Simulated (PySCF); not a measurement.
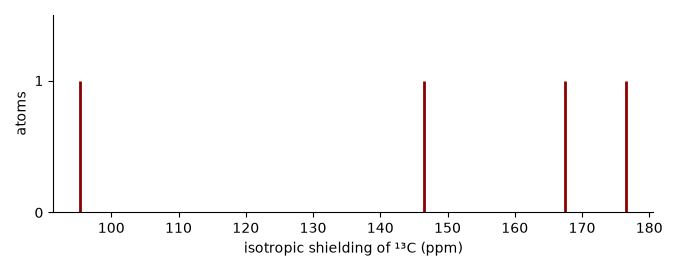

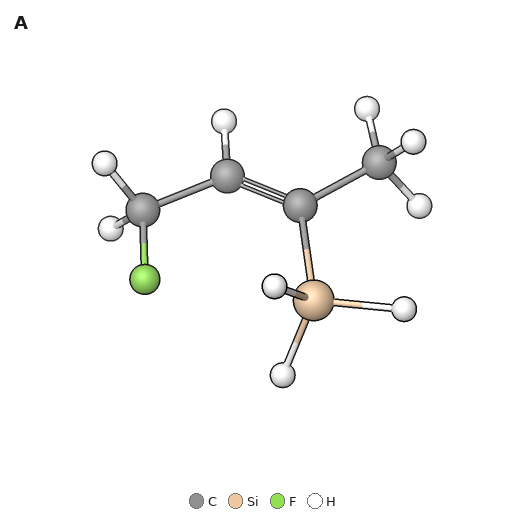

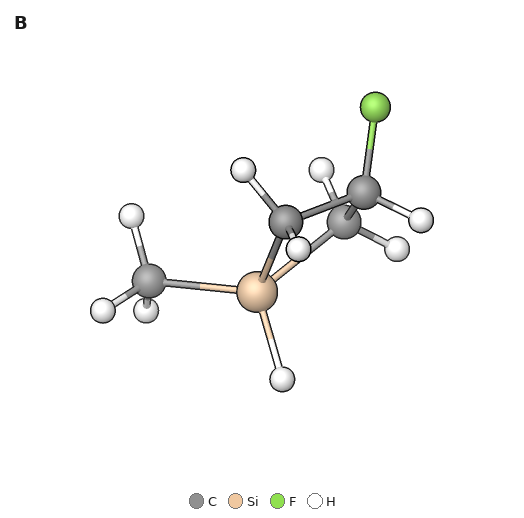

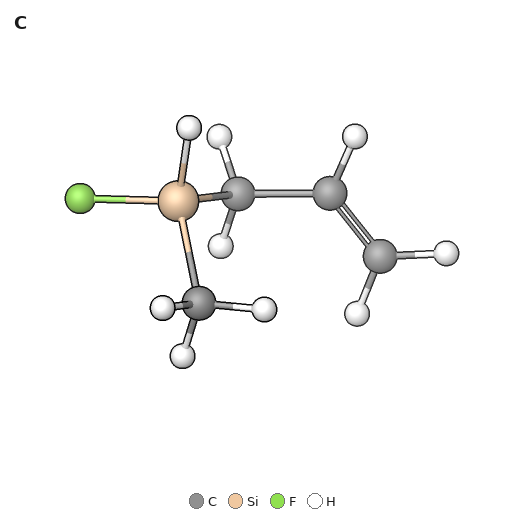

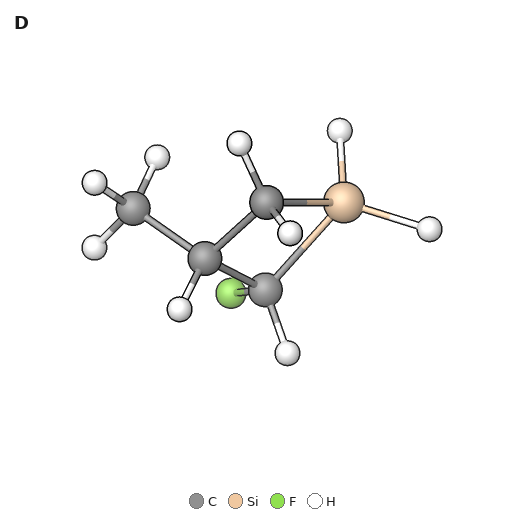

The sticks are computed shieldings of one of the molecules, for one fixed geometry (GFN2-xTB) with near-equal lines merged to their mean. Low shielding means a high chemical shift. Method: GIAO PBE0/pcSseg-1 NMR shielding, non-relativistic, gas phase (PySCF 2.14.0).

Which molecule gives this pattern?

Answer. D, `C[C@@H]1C[SiH2][C@@H]1F`. Its 4 C atoms give lines at 95.4, 146.4, 167.5, 176.5 ppm.

The geometry is semi-empirical. Around Si such bond lengths and angles can be off by a tenth of an ångström or more and by several degrees, and values that hang on the shape move with them.

Timing: 4 timed runs behind this (PBE0/pcSseg-1 NMR shielding; inputs of 15 atoms) needed 21 to 36 s of wall time each, on one thread of Arm Neoverse V1 or Intel Xeon at 2.7 GHz. The hosts were shared, so the times are rough.
